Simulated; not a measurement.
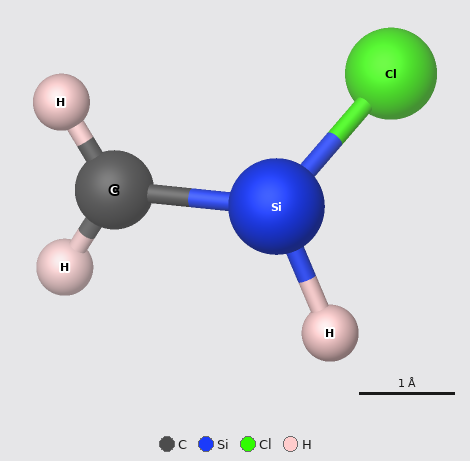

The structure as given in the input (ball-and-stick view, seen on its broad side). Bond lengths as drawn: Cl–Si 2.05 Å, C–H 1.08 to 1.09 Å, C–Si 1.82 Å and H–Si 1.48 Å.

Geometry relaxation, with input and output: CH$_{3}$ClSi

System: CH$_{3}$ClSi.
Method: B3LYP/def2-SVP, RKS.

Figures and captions count atoms from 1; the log counts them from 0 in places.

### What the program printed
```
The last accepted step is kept in runs//last_step.txt (removed where the run ends without a failure and the disk answers)
Functional definition: B3LYP
  name "B3LYP"
  parameter a0 = 0.2
  parameter ax = 0.72
  parameter ac = 0.81
  exchange = (1 - a0 - ax)*slater_x + ax*b88_x + a0*exact_x
  correlation = (1 - ac)*vwn_rpa_c + ac*lyp_c
677 factors; integrals over basis functions are off by at most 2.4e-4 eV
mean field evaluation 1: about -21468.0280 eV, gradient 5.8e1 eV
mean field evaluation 2: about -21440.3593 eV, gradient 9.6e1 eV
mean field evaluation 4: about -21478.0039 eV, gradient 1.2e1 eV
mean field evaluation 8: about -21478.5692 eV, gradient 1.9e-1 eV
mean field evaluation 16: about -21478.5693 eV, gradient 4.7e-6 eV
mean field -21478.56930348 eV, -789.3228632056 hartree, gradient 4.7e-6 eV, S^2 0.000000; 0 other end points of the search recorded, 0 dependent functions left out
the calculation of the forces begins
reference -21478.56951693 eV, -789.3228710499 hartree; 20, 20 occupied and 45, 45 virtual orbitals, 677 factors
relax step   1: F+E_penalty+E_count = -21478.56930348 eV  Δ(F+E_penalty+E_count) = +0.000e0 eV  max|allowed force component| = 2.135e0 eV/Å  Δτ_max = 0.0000 Å  (27 SCF iters, accepted)
these checks for a lower state are left out or cut short: starts, cluster_reference, orbital_swaps, neighbouring_geometries, increment
677 factors; integrals over basis functions are off by at most 2.2e-4 eV
mean field -21479.03222119 eV, -789.3398751177 hartree, gradient 1.8e-5 eV, S^2 0.000000; 0 other end points of the search recorded, 0 dependent functions left out
the calculation of the forces begins
reference -21479.03243433 eV, -789.3398829507 hartree; 20, 20 occupied and 45, 45 virtual orbitals, 677 factors
relax step   2: F+E_penalty+E_count = -21479.03222119 eV  Δ(F+E_penalty+E_count) = -4.629e-1 eV  max|allowed force component| = 1.577e0 eV/Å  Δτ_max = 0.1950 Å  (29 SCF iters, accepted)
these checks for a lower state are left out or cut short: starts, cluster_reference, orbital_swaps, neighbouring_geometries, increment
677 factors; integrals over basis functions are off by at most 2.1e-4 eV
mean field -21479.37752697 eV, -789.3525648711 hartree, gradient 2.5e-5 eV, S^2 0.000000; 0 other end points of the search recorded, 0 dependent functions left out
the calculation of the forces begins
reference -21479.37773714 eV, -789.3525725948 hartree; 20, 20 occupied and 45, 45 virtual orbitals, 677 factors
relax step   3: F+E_penalty+E_count = -21479.37752697 eV  Δ(F+E_penalty+E_count) = -3.453e-1 eV  max|allowed force component| = 8.286e-1 eV/Å  Δτ_max = 0.1971 Å  (28 SCF iters, accepted)
these checks for a lower state are left out or cut short: starts, cluster_reference, orbital_swaps, neighbouring_geometries, increment
677 factors; integrals over basis functions are off by at most 2.0e-4 eV
mean field evaluation 32: about -21479.4835 eV, gradient 7.8e-2 eV
mean field -21479.48663459 eV, -789.3565745021 hartree, gradient 1.1e-5 eV, S^2 0.000000; 0 other end points of the search recorded, 0 dependent functions left out
the calculation of the forces begins
reference -21479.48684427 eV, -789.3565822078 hartree; 20, 20 occupied and 45, 45 virtual orbitals, 677 factors
relax step   4: F+E_penalty+E_count = -21479.48663459 eV  Δ(F+E_penalty+E_count) = -1.091e-1 eV  max|allowed force component| = 6.628e-1 eV/Å  Δτ_max = 0.0865 Å  (28 SCF iters, accepted)
these checks for a lower state are left out or cut short: starts, cluster_reference, orbital_swaps, neighbouring_geometries, increment
677 factors; integrals over basis functions are off by at most 1.9e-4 eV
mean field -21479.51396267 eV, -789.3575787908 hartree, gradient 1.7e-5 eV, S^2 0.000000; 0 other end points of the search recorded, 0 dependent functions left out
the calculation of the forces begins
reference -21479.51416859 eV, -789.3575863582 hartree; 20, 20 occupied and 45, 45 virtual orbitals, 677 factors
relax step   5: F+E_penalty+E_count = -21479.51396267 eV  Δ(F+E_penalty+E_count) = -2.733e-2 eV  max|allowed force component| = 2.331e-1 eV/Å  Δτ_max = 0.2000 Å  (28 SCF iters, accepted)
these checks for a lower state are left out or cut short: starts, cluster_reference, orbital_swaps, neighbouring_geometries, increment
677 factors; integrals over basis functions are off by at most 2.0e-4 eV
mean field -21479.52792688 eV, -789.3580919659 hartree, gradient 7.3e-6 eV, S^2 0.000000; 0 other end points of the search recorded, 0 dependent functions left out
the calculation of the forces begins
reference -21479.52813396 eV, -789.3580995761 hartree; 20, 20 occupied and 45, 45 virtual orbitals, 677 factors
relax step   6: F+E_penalty+E_count = -21479.52792688 eV  Δ(F+E_penalty+E_count) = -1.396e-2 eV  max|allowed force component| = 8.508e-1 eV/Å  Δτ_max = 0.2000 Å  (27 SCF iters, accepted)
these checks for a lower state are left out or cut short: starts, cluster_reference, orbital_swaps, neighbouring_geometries, increment
677 factors; integrals over basis functions are off by at most 1.9e-4 eV
mean field -21479.54748077 eV, -789.3588105581 hartree, gradient 6.1e-5 eV, S^2 0.000000; 0 other end points of the search recorded, 0 dependent functions left out
the calculation of the forces begins
reference -21479.54768647 eV, -789.3588181173 hartree; 20, 20 occupied and 45, 45 virtual orbitals, 677 factors
relax step   7: F+E_penalty+E_count = -21479.54748077 eV  Δ(F+E_penalty+E_count) = -1.955e-2 eV  max|allowed force component| = 1.813e-1 eV/Å  Δτ_max = 0.0773 Å  (25 SCF iters, accepted)
these checks for a lower state are left out or cut short: starts, cluster_reference, orbital_swaps, neighbouring_geometries, increment
677 factors; integrals over basis functions are off by at most 1.9e-4 eV
mean field -21479.54926400 eV, -789.3588760907 hartree, gradient 5.1e-5 eV, S^2 0.000000; 0 other end points of the search recorded, 0 dependent functions left out
the calculation of the forces begins
reference -21479.54946967 eV, -789.3588836489 hartree; 20, 20 occupied and 45, 45 virtual orbitals, 677 factors
relax step   8: F+E_penalty+E_count = -21479.54926400 eV  Δ(F+E_penalty+E_count) = -1.783e-3 eV  max|allowed force component| = 4.796e-2 eV/Å  Δτ_max = 0.0211 Å  (26 SCF iters, accepted)
these checks for a lower state are left out or cut short: starts, cluster_reference, orbital_swaps, neighbouring_geometries, increment
677 factors; integrals over basis functions are off by at most 1.9e-4 eV
mean field evaluation 64: about -21479.5494 eV, gradient 9.0e-5 eV
mean field -21479.54939905 eV, -789.3588810537 hartree, gradient 1.4e-5 eV, S^2 0.000000; 0 other end points of the search recorded, 0 dependent functions left out
the calculation of the forces begins
reference -21479.54960471 eV, -789.3588886116 hartree; 20, 20 occupied and 45, 45 virtual orbitals, 677 factors
relax step   9: F+E_penalty+E_count = -21479.54939905 eV  Δ(F+E_penalty+E_count) = -1.351e-4 eV  max|allowed force component| = 1.116e-2 eV/Å  Δτ_max = 0.0029 Å  (22 SCF iters, accepted)
these checks for a lower state are left out or cut short: starts, cluster_reference, orbital_swaps, neighbouring_geometries, increment
677 factors; integrals over basis functions are off by at most 1.9e-4 eV
mean field -21479.54940516 eV, -789.3588812779 hartree, gradient 2.2e-5 eV, S^2 0.000000; 0 other end points of the search recorded, 0 dependent functions left out
the calculation of the forces begins
reference -21479.54961081 eV, -789.3588888358 hartree; 20, 20 occupied and 45, 45 virtual orbitals, 677 factors
relax step  10: F+E_penalty+E_count = -21479.54940516 eV  Δ(F+E_penalty+E_count) = -6.102e-6 eV  max|allowed force component| = 1.328e-3 eV/Å  Δτ_max = 0.0007 Å  (19 SCF iters, accepted)
```

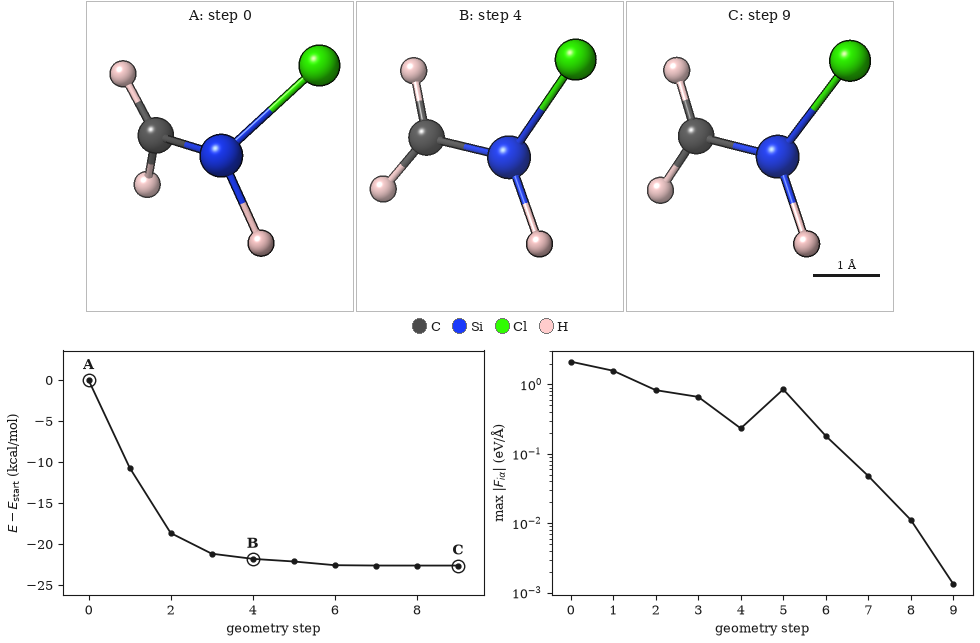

Frames of the relaxation (ball-and-stick view, seen at a tilt) above the curves, on which the letters mark them (the first geometry is step 0 here and step 1 in the log).

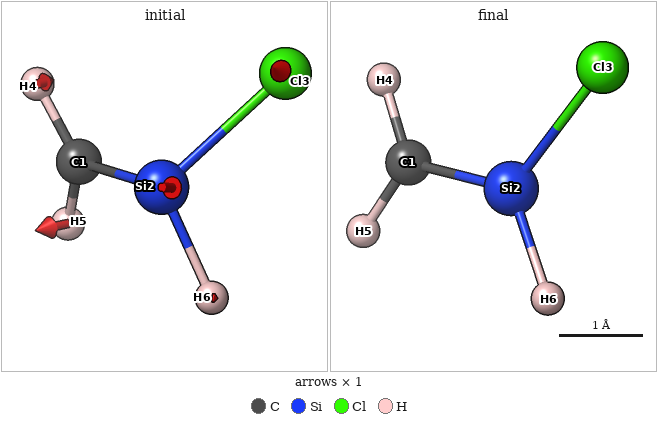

Before (left) and after (right) the relaxation, at one scale (ball-and-stick view, seen at a tilt). The red arrows give the displacements, at true length. The energy falls by 22.6 kcal/mol in 9 geometry steps. Largest force component: 2.1 eV/Å at the start, 0.0013 eV/Å at the end. H5 moves most after the best rigid fit: 0.50 Å. Largest moves by element: H 0.50 Å, Si 0.50 Å, Cl 0.40 Å, C 0.05 Å. Distances before and after: C1–Si2 1.823 → 1.700 Å, Si2–Cl3 2.049 → 2.061 Å, C1–H5 1.085 → 1.094 Å, C1–H4 1.085 → 1.092 Å. Among the angles that change: C1–Si2–Cl3 110.0° → 123.7°, C1–Si2–H6 112.5° → 125.7°, Cl3–Si2–H6 108.2° → 110.6°. (Atoms are counted from 1 in the order of the input.)

```
677 factors; integrals over basis functions are off by at most 1.9e-4 eV
mean field -21479.54940516 eV, -789.3588812779 hartree, gradient 2.2e-5 eV, S^2 0.000000; 1 other end points of the search recorded, 0 dependent functions left out
the calculation of the forces begins
reference -21479.54961081 eV, -789.3588888358 hartree; 20, 20 occupied and 45, 45 virtual orbitals, 677 factors
Total energy: -21479.54961081 eV, -789.3588888358 hartree
Atom 0 at    -0.718517     0.909494     0.234887 Å, force     0.001328    -0.000344     0.000786 eV/Å
Atom 1 at     0.163150    -0.536401     0.384455 Å, force     0.000627    -0.001149     0.000078 eV/Å
Atom 2 at    -0.367035    -2.300431    -0.540031 Å, force    -0.000120     0.000366     0.000025 eV/Å
Atom 3 at    -1.628032     1.000105    -0.363259 Å, force    -0.000935     0.000396    -0.000501 eV/Å
Atom 4 at    -0.377412     1.809607     0.755231 Å, force    -0.000323     0.000147    -0.000181 eV/Å
Atom 5 at     1.395445    -0.714974     1.177116 Å, force    -0.000577     0.000584    -0.000206 eV/Å
Dipole moment:     0.141029     0.053201     0.114085 e Å
```

### Trajectory as extended XYZ (Å, eV, eV/Å), 10 frames, from step=1 to step=10
```
6
Properties=species:S:1:pos:R:3:forces:R:3 step=1 energy=-21478.56930
C    -0.6927    0.8926    0.1975    0.9969  -1.9226  -0.2736
Si    0.4663   -0.4995   -0.0039   -1.6863   2.1352   1.1546
Cl   -0.5740   -2.2525   -0.2092    0.0466  -0.7294  -0.7128
H    -1.4477    1.1272   -0.5455   -0.3835  -0.0710  -0.1462
H    -0.6688    1.5406    1.0675    0.6993   0.7793  -0.0996
H     1.3845   -0.6410    1.1420    0.3271  -0.1915   0.0776
6
Properties=species:S:1:pos:R:3:forces:R:3 step=2 energy=-21479.03222
C    -0.7577    0.8512    0.2478    1.1633   0.0366   0.4640
Si    0.3956   -0.4881    0.0931   -1.5774   0.6815   0.8655
Cl   -0.5317   -2.3125   -0.3262    0.4722   0.0955  -0.3928
H    -1.4878    1.0971   -0.5265   -0.3077  -0.1693   0.1212
H    -0.5535    1.6769    0.9891    0.1508  -0.5008  -0.9606
H     1.4028   -0.6572    1.1712    0.0988  -0.1436  -0.0974
6
Properties=species:S:1:pos:R:3:forces:R:3 step=3 energy=-21479.37753
C    -0.7195    0.9063    0.2402   -0.0060   0.2650   0.0789
Si    0.2798   -0.5053    0.2346   -0.7761  -0.1778   0.4053
Cl   -0.4534   -2.3638   -0.4706    0.4799   0.8176   0.1071
H    -1.5943    1.0244   -0.4433    0.5552  -0.0580   0.5459
H    -0.4429    1.7965    0.8781   -0.1050  -0.7806  -0.8286
H     1.3979   -0.6907    1.2095   -0.1480  -0.0661  -0.3086
6
Properties=species:S:1:pos:R:3:forces:R:3 step=4 energy=-21479.48664
C    -0.7115    0.9084    0.2459   -0.0451   0.3910   0.1023
Si    0.2548   -0.4889    0.3043   -0.3156  -0.6628   0.1667
Cl   -0.4551   -2.2851   -0.5064    0.3374   0.4326   0.0852
H    -1.5916    0.9440   -0.4127    0.1502   0.1210   0.2074
H    -0.4365    1.8207    0.8108   -0.0913  -0.3129  -0.3973
H     1.4076   -0.7317    1.2065   -0.0356   0.0312  -0.1643
6
Properties=species:S:1:pos:R:3:forces:R:3 step=5 energy=-21479.51396
C    -0.7084    0.9166    0.2549   -0.0593  -0.0454  -0.0990
Si    0.1527   -0.5449    0.4156    0.0393   0.1805  -0.0707
Cl   -0.3472   -2.2644   -0.6097   -0.0610   0.0023   0.1419
H    -1.6608    0.9325   -0.2868    0.1285   0.1322  -0.0607
H    -0.3347    1.8727    0.6467   -0.1337  -0.2331   0.1240
H     1.3659   -0.7452    1.2276    0.0862  -0.0365  -0.0355
6
Properties=species:S:1:pos:R:3:forces:R:3 step=6 energy=-21479.52793
C    -0.7292    0.8890    0.2167   -0.5036   0.8508  -0.0440
Si    0.1559   -0.5363    0.3488    0.1981  -0.5426   0.0632
Cl   -0.3396   -2.3473   -0.5015    0.0050   0.0372  -0.0623
H    -1.6355    1.0892   -0.3758    0.2593  -0.2351   0.1523
H    -0.3622    1.7476    0.8003    0.0040  -0.1056  -0.1396
H     1.3783   -0.6748    1.1598    0.0372  -0.0047   0.0303
6
Properties=species:S:1:pos:R:3:forces:R:3 step=7 energy=-21479.54748
C    -0.7239    0.9119    0.2310    0.1351  -0.1554   0.0482
Si    0.1623   -0.5397    0.3878   -0.1813   0.1403  -0.0979
Cl   -0.3564   -2.3106   -0.5394    0.0054   0.0648   0.0323
H    -1.6370    1.0169   -0.3617    0.0483  -0.0478   0.0141
H    -0.3735    1.8084    0.7541   -0.0100  -0.0283  -0.0093
H     1.3961   -0.7195    1.1767    0.0025   0.0263   0.0127
6
Properties=species:S:1:pos:R:3:forces:R:3 step=8 energy=-21479.54926
C    -0.7178    0.9104    0.2373   -0.0341   0.0145  -0.0277
Si    0.1618   -0.5357    0.3837    0.0298  -0.0480   0.0053
Cl   -0.3658   -2.3024   -0.5396   -0.0043   0.0254   0.0051
H    -1.6258    0.9990   -0.3632   -0.0104   0.0062  -0.0006
H    -0.3788    1.8124    0.7550    0.0096   0.0012   0.0095
H     1.3939   -0.7164    1.1751    0.0093   0.0008   0.0082
6
Properties=species:S:1:pos:R:3:forces:R:3 step=9 energy=-21479.54940
C    -0.7185    0.9098    0.2350   -0.0010  -0.0055  -0.0025
Si    0.1630   -0.5361    0.3845   -0.0026  -0.0112  -0.0055
Cl   -0.3667   -2.3010   -0.5399    0.0007   0.0097   0.0035
H    -1.6279    1.0002   -0.3633   -0.0015   0.0014  -0.0004
H    -0.3775    1.8099    0.7553    0.0011   0.0039   0.0019
H     1.3952   -0.7154    1.1767    0.0033   0.0016   0.0030
6
Properties=species:S:1:pos:R:3:forces:R:3 step=10 energy=-21479.54941
C    -0.7185    0.9095    0.2349    0.0013  -0.0003   0.0008
Si    0.1631   -0.5364    0.3845    0.0006  -0.0011   0.0001
Cl   -0.3670   -2.3004   -0.5400   -0.0001   0.0004   0.0000
H    -1.6280    1.0001   -0.3633   -0.0009   0.0004  -0.0005
H    -0.3774    1.8096    0.7552   -0.0003   0.0001  -0.0002
H     1.3954   -0.7150    1.1771   -0.0006   0.0006  -0.0002
```

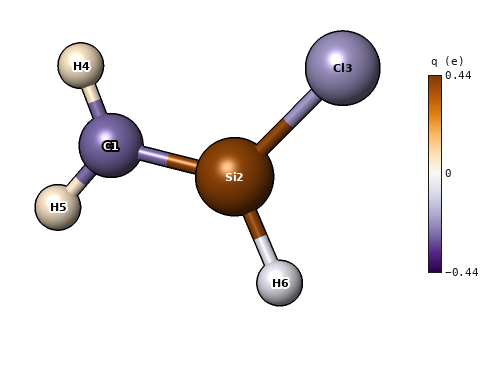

Mulliken charges, as the colour of each atom (ball-and-stick view, seen at a tilt; atoms are numbered from 1 in the order of the input). By element: C −0.27, Si +0.41, Cl −0.21 and H −0.05 to +0.06 e.

The run was set up as follows.

### Input
```yaml
crystal:
  periodic: [false, false, false]
  atoms:
    - {symbol: C, position_ang: [-0.692700, 0.892600, 0.197500]}
    - {symbol: Si, position_ang: [0.466300, -0.499500, -0.003900]}
    - {symbol: Cl, position_ang: [-0.574000, -2.252500, -0.209200]}
    - {symbol: H, position_ang: [-1.447700, 1.127200, -0.545500]}
    - {symbol: H, position_ang: [-0.668800, 1.540600, 1.067500]}
    - {symbol: H, position_ang: [1.384500, -0.641000, 1.142000]}
basis:
  gaussian: {orbitals: def2-SVP}
hamiltonian: {xc: {name: B3LYP}}
relax: {}
```

Launch command:
```bash
dft run molecule.yaml --threads 1 --pin off --max-ram 3480MiB --events-out events.jsonl --progress --plain --runs-dir runs
```

### Results in brief

- outcome: converged
- total energy: −789.358889 hartree
- basis functions: 65
- largest force: 0.002 eV/Å
- SCF solution under orbital rotations: stable
- dipole moment: 0.91 D
- hardware: 1 thread of Intel Xeon @ 2.90GHz (Ice Lake), 32 GiB of memory available, shared host
- wall time: 17 s
- peak memory: 0.15 GiB
